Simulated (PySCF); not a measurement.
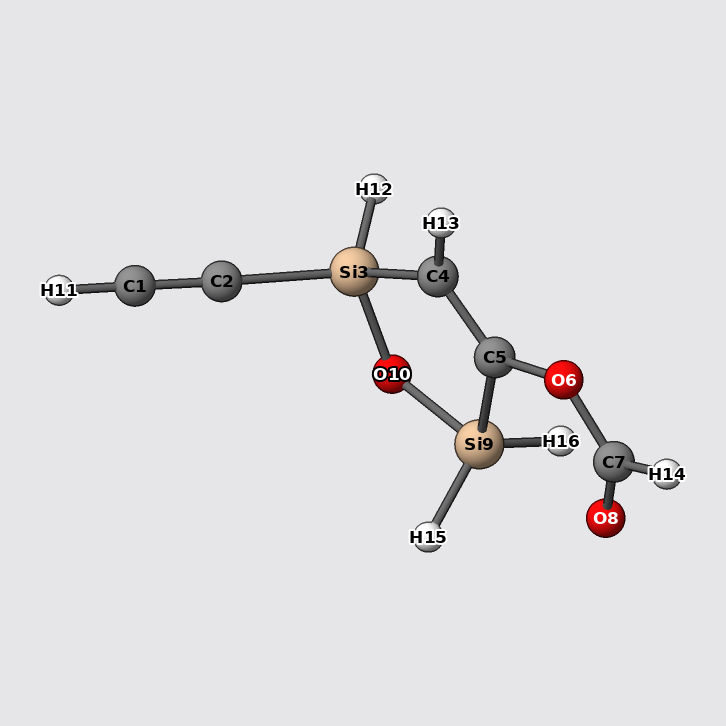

The questions are on ESP-fitted charges. The computed structure is the end point of a GFN2-xTB optimisation. No frequency run is at hand to confirm it as a minimum. Level of theory: PBE0/pcSseg-1, gas phase (PySCF 2.14.0).

List the ESP-fitted charges.

```tsv
atom	value (e)
C1	−0.33
C2	−0.17
Si3	0.74
C4	−0.61
C5	0.26
O6	−0.36
C7	0.59
O8	−0.51
Si9	0.66
O10	−0.58
H11	0.30
H12	−0.10
H13	0.26
H14	0.07
H15	−0.10
H16	−0.11
```

The geometry is semi-empirical. Around Si such bond lengths and angles can be off by a tenth of an ångström or more and by several degrees, and values that hang on the shape move with them.

Run time: the PBE0/pcSseg-1 NMR shielding run behind this (16 atoms in its input) took 70 s of wall time on one thread of Arm Neoverse N1, with a peak memory of 0.94 GiB. The host was shared, so the time is rough.
